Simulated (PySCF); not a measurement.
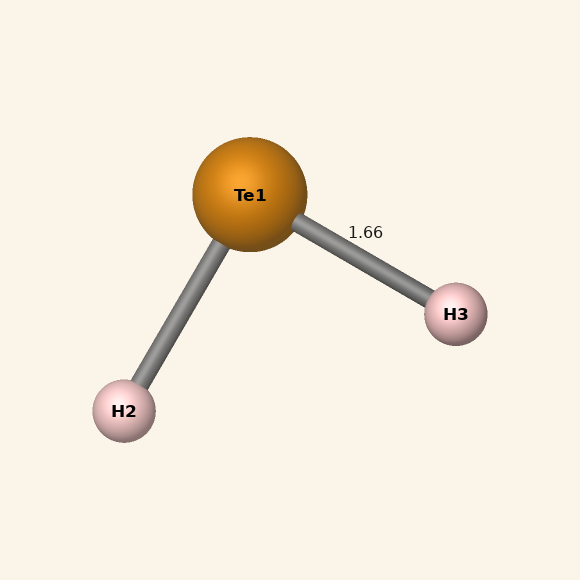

Bond lengths are marked in Å; every bond is drawn as one stick. The computed structure is the end point of a PBE0/x2c-TZVP (spin-free X2C) optimisation.

Which of the marked bonds are single, double, triple or aromatic?

Answer. Te1–H3 single.

Give the structure as SMILES.

Answer. [TeH2]

Time and hardware: the calculation behind this (3 atoms in its input) needed 7 s on 4 threads (processor not recorded).
